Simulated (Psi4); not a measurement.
# BH5O (B(H2O)H3) at HF/aug-cc-pVDZ

What is the vertical ionisation energy of BH5O (B(H2O)H3) at HF/aug-cc-pVDZ? 

The results are computed with Psi4 1.11.

**1. The structure to begin with**

BH5O: 7 atoms, total charge 0, spin state singlet. As SMILES, `[H]B([H])([H])<-O`. Geometry: relaxed at GFN2-xTB.

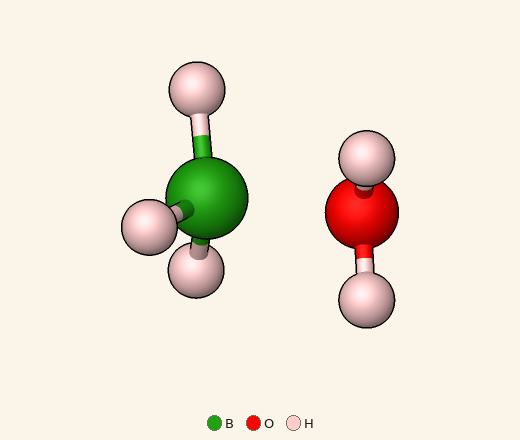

Viewed from a chosen angle; boron green, oxygen red, hydrogen pink.

**2. Energy and gradient at HF/aug-cc-pVDZ**

Contents of bh5o.xyz:

```xyz
7
BH5O
B      0.067800    -0.111690    -0.668890
O      0.100820    -0.146640     1.030730
H     -0.836060    -0.142600     1.252490
H      0.486320     0.708910     1.244780
H      1.210120    -0.068530    -0.970290
H     -0.544260     0.876330    -0.930190
H     -0.484730    -1.115770    -0.958620
```

Contents of bh5o.py:

```python
import psi4

psi4.set_memory('1600 MB')
psi4.set_num_threads(1)
psi4.core.set_output_file('psi4.out', False)

with open('bh5o.xyz') as f:
    atoms = ''.join(f.readlines()[2:])
molecule = psi4.geometry('0 1\n' + atoms + 'symmetry c1')

psi4.set_options(dict(basis='aug-cc-pVDZ', puream=True, e_convergence=1e-09, d_convergence=1e-08, scf_type='pk'))

energy_value, wavefunction = psi4.gradient('hf', return_wfn=True)
print('gradient / Eh bohr^-1')
print(energy_value.np.round(6))
print(f'energy = {wavefunction.energy():.10f} Eh')
for k, v in sorted(psi4.core.scalar_variables().items()):
    print(f'{k:45s} {v:18.10f}')
```

On the command line:

```bash
$ python bh5o.py
```

psi4.out:

```text
gradient() will perform analytic gradient computation.

   => Loading Basis Set <=

    Name: AUG-CC-PVDZ
    Role: ORBITAL
    Keyword: BASIS

         ---------------------------------------------------------
                                   SCF
                              RHF Reference
                        1 Threads,   1525 MiB Core
         ---------------------------------------------------------

  ==> Geometry <==

    Molecular point group: c1
    Full point group: C1

    Geometry (in Angstrom), charge = 0, multiplicity = 1:

       Center              X                  Y                   Z               Mass
    ------------   -----------------  -----------------  -----------------  -----------------
         B           -0.000517112557    -0.008243806661    -0.942199878033    11.009305360000
         O            0.032502887443    -0.043193806661     0.757420121967    15.994914619570
         H           -0.904377112557    -0.039153806661     0.979180121967     1.007825032230
         H            0.418002887443     0.812356193339     0.971470121967     1.007825032230
         H            1.141802887443     0.034916193339    -1.243599878033     1.007825032230
         H           -0.612577112557     0.979776193339    -1.203499878033     1.007825032230
         H           -0.553047112557    -1.012323806661    -1.231929878033     1.007825032230

  Running in c1 symmetry.

  Rotational constants: A =      2.95183  B =      0.60455  C =      0.58805 [cm^-1]
  Rotational constants: A =  88493.65720  B =  18124.08434  C =  17629.23625 [MHz]
  Nuclear repulsion =   38.322877331886730

  Charge       = 0
  Multiplicity = 1
  Electrons    = 18
  Nalpha       = 9
  Nbeta        = 9

  ==> Algorithm <==

  SCF Algorithm Type is PK.
  DIIS enabled.
  MOM disabled.
  Fractional occupation disabled.
  Guess Type is SAD.
  Energy threshold   = 1.00e-09
  Density threshold  = 1.00e-08
  Integral threshold = 1.00e-12

  ==> Primary Basis <==

  Basis Set: AUG-CC-PVDZ
    Blend: AUG-CC-PVDZ
    Number of shells: 43
    Number of basis functions: 91
    Number of Cartesian functions: 95
    Spherical Harmonics?: true
    Max angular momentum: 2

  ==> Integral Setup <==

  Using in-core PK algorithm.
   Calculation information:
      Number of atoms:                   7
      Number of AO shells:              43
      Number of primitives:             85
      Number of atomic orbitals:        95
      Number of basis functions:        91

      Integral cutoff                 1.00e-12
      Number of threads:                 1

  Performing in-core PK
  Using 17526782 doubles for integral storage.
  We computed 447931 shell quartets total.
  Whereas there are 447931 unique shell quartets.

  ==> DiskJK: Disk-Based J/K Matrices <==

    J tasked:                  Yes
    K tasked:                  Yes
    wK tasked:                  No
    Memory [MiB]:             1144
    Schwarz Cutoff:          1E-12

  Minimum eigenvalue in the overlap matrix is 8.7438338829E-05.
  Reciprocal condition number of the overlap matrix is 8.5205913915E-06.
    Using symmetric orthogonalization.

  ==> Pre-Iterations <==

  SCF Guess: Superposition of Atomic Densities via on-the-fly atomic UHF (no occupation information).

   -------------------------
    Irrep   Nso     Nmo
   -------------------------
     A         91      91
   -------------------------
    Total      91      91
   -------------------------

  ==> Iterations <==

                        Total Energy        Delta E     RMS |[F,P]|

   @RHF iter SAD:  -101.67689591503999   -1.01677e+02   0.00000e+00
   @RHF iter   1:  -102.35509917472365   -6.78203e-01   4.17536e-03 ADIIS/DIIS
   @RHF iter   2:  -102.42510443822702   -7.00053e-02   1.82671e-03 ADIIS/DIIS
   @RHF iter   3:  -102.43602086867340   -1.09164e-02   4.57153e-04 ADIIS/DIIS
   @RHF iter   4:  -102.43714388536827   -1.12302e-03   1.23923e-04 ADIIS/DIIS
   @RHF iter   5:  -102.43725682665347   -1.12941e-04   2.69970e-05 DIIS
   @RHF iter   6:  -102.43726522003942   -8.39339e-06   5.64286e-06 DIIS
   @RHF iter   7:  -102.43726555422619   -3.34187e-07   1.32133e-06 DIIS
   @RHF iter   8:  -102.43726557262687   -1.84007e-08   2.39038e-07 DIIS
   @RHF iter   9:  -102.43726557333656   -7.09690e-10   4.42511e-08 DIIS
   @RHF iter  10:  -102.43726557336048   -2.39169e-11   1.23880e-08 DIIS
   @RHF iter  11:  -102.43726557336268   -2.20268e-12   2.42077e-09 DIIS
  Energy and wave function converged.

  ==> Post-Iterations <==

    Orbital Energies [Eh]
    ---------------------

    Doubly Occupied:

       1A    -20.671982     2A     -7.559403     3A     -1.459879
       4A     -0.822117     5A     -0.750451     6A     -0.664061
       7A     -0.566773     8A     -0.440780     9A     -0.434009

    Virtual:

      10A      0.020216    11A      0.046149    12A      0.057348
      13A      0.059463    14A      0.075561    15A      0.083038
      16A      0.111510    17A      0.120231    18A      0.145545
      19A      0.162512    20A      0.205676    21A      0.206764
      22A      0.226661    23A      0.251251    24A      0.252754
      25A      0.298504    26A      0.313416    27A      0.324875
      28A      0.342273    29A      0.363803    30A      0.389688
      31A      0.394886    32A      0.407258    33A      0.435570
      34A      0.476911    35A      0.483352    36A      0.507129
      37A      0.513773    38A      0.548221    39A      0.548784
      40A      0.559600    41A      0.580175    42A      0.611527
      43A      0.612105    44A      0.635354    45A      0.643909
      46A      0.666013    47A      0.689198    48A      0.694527
      49A      0.777772    50A      0.860423    51A      0.901564
      52A      0.901667    53A      0.958905    54A      1.050098
      55A      1.090163    56A      1.095126    57A      1.199159
      58A      1.246856    59A      1.269668    60A      1.305103
      61A      1.384867    62A      1.415939    63A      1.460053
      64A      1.486421    65A      1.531234    66A      1.663812
      67A      1.808789    68A      1.824668    69A      1.879885
      70A      1.968606    71A      2.051721    72A      2.140611
      73A      2.180705    74A      2.208845    75A      2.255469
      76A      2.336840    77A      2.446804    78A      2.470664
      79A      2.586821    80A      2.600528    81A      2.644248
      82A      2.705206    83A      2.711905    84A      2.746666
      85A      2.860573    86A      3.011792    87A      3.672111
      88A      3.681737    89A      3.728973    90A      4.048115
      91A      4.286453

    Final Occupation by Irrep:
              A
    DOCC [     9 ]
    NA   [     9 ]
    NB   [     9 ]

  @RHF Final Energy:  -102.43726557336268

   => Energetics <=

    Nuclear Repulsion Energy =             38.3228773318867297
    One-Electron Energy =                -214.7813749978234057
    Two-Electron Energy =                  74.0212320925739959
    Total Energy =                       -102.4372655733626800

Computation Completed

Properties will be evaluated at   0.000000,   0.000000,   0.000000 [a0]

Properties computed using the SCF density matrix

 Multipole Moments:

 ------------------------------------------------------------------------------------
     Multipole            Electronic (a.u.)      Nuclear  (a.u.)        Total (a.u.)
 ------------------------------------------------------------------------------------

 L = 1.  Multiply by 2.5417464519 to convert [e a0] to [Debye]
 Dipole X            :          0.1329271           -0.4776434           -0.3447164
 Dipole Y            :         -0.1862828            0.7347283            0.5484455
 Dipole Z            :          2.2072985           -0.7181296            1.4891689
 Magnitude           :                                                    1.6239600

 ------------------------------------------------------------------------------------

	total time  =          3 seconds =       0.05 minutes

         ------------------------------------------------------------
                                   SCF GRAD
         ------------------------------------------------------------

  ==> Geometry <==

    Molecular point group: c1
    Full point group: C1

    Geometry (in Angstrom), charge = 0, multiplicity = 1:

       Center              X                  Y                   Z               Mass
    ------------   -----------------  -----------------  -----------------  -----------------
         B           -0.000517112557    -0.008243806661    -0.942199878033    11.009305360000
         O            0.032502887443    -0.043193806661     0.757420121967    15.994914619570
         H           -0.904377112557    -0.039153806661     0.979180121967     1.007825032230
         H            0.418002887443     0.812356193339     0.971470121967     1.007825032230
         H            1.141802887443     0.034916193339    -1.243599878033     1.007825032230
         H           -0.612577112557     0.979776193339    -1.203499878033     1.007825032230
         H           -0.553047112557    -1.012323806661    -1.231929878033     1.007825032230

  Nuclear repulsion =   38.322877331886730

  ==> Basis Set <==

  Basis Set: AUG-CC-PVDZ
    Blend: AUG-CC-PVDZ
    Number of shells: 43
    Number of basis functions: 91
    Number of Cartesian functions: 95
    Spherical Harmonics?: true
    Max angular momentum: 2

  ==> DirectJKGrad: Integral-Direct SCF Gradients <==

    Gradient:                    1
    J tasked:                  Yes
    K tasked:                  Yes
    wK tasked:                  No
    Integrals threads:           1
    Schwarz Cutoff:          1E-12

  -Total Gradient:
     Atom            X                  Y                   Z
    ------   -----------------  -----------------  -----------------
       1       -0.002071389764     0.002945670692     0.012448798743
       2        0.010034771891    -0.015069588639    -0.004011614219
       3       -0.018375087221    -0.003509783482    -0.003280132194
       4        0.010606187281     0.015034423042    -0.003508513085
       5       -0.013425013008    -0.000698546272     0.000045710418
       6        0.006535988081    -0.010502126075    -0.001563669075
       7        0.006694542739     0.011799950736    -0.000130580587

	total time  =          6 seconds =       0.10 minutes
```

On the terminal:

```text
gradient / Eh bohr^-1
[[-2.0710e-03  2.9460e-03  1.2449e-02]
 [ 1.0035e-02 -1.5070e-02 -4.0120e-03]
 [-1.8375e-02 -3.5100e-03 -3.2800e-03]
 [ 1.0606e-02  1.5034e-02 -3.5090e-03]
 [-1.3425e-02 -6.9900e-04  4.6000e-05]
 [ 6.5360e-03 -1.0502e-02 -1.5640e-03]
 [ 6.6950e-03  1.1800e-02 -1.3100e-04]]
energy = -102.4372655734 Eh
CURRENT ENERGY                                   -102.4372655734
CURRENT REFERENCE ENERGY                         -102.4372655734
DD SOLVATION ENERGY                                 0.0000000000
HF KINETIC ENERGY                                 102.3896276175
HF POTENTIAL ENERGY                              -204.8268931909
HF TOTAL ENERGY                                  -102.4372655734
HF VIRIAL RATIO                                     2.0004652615
NUCLEAR REPULSION ENERGY                           38.3228773319
ONE-ELECTRON ENERGY                              -214.7813749978
PCM POLARIZATION ENERGY                             0.0000000000
PE ENERGY                                           0.0000000000
SCF ITERATION ENERGY                             -102.4372655734
SCF ITERATIONS                                     11.0000000000
SCF TOTAL ENERGY                                 -102.4372655734
TWO-ELECTRON ENERGY                                74.0212320926
```

Wall time 11 s (1 thread of Intel Xeon Platinum 8259CL at 2.50GHz (Skylake/Cascade Lake), shared host); peak memory 0.34 GiB.

(Part 1 of 2 ends here.)
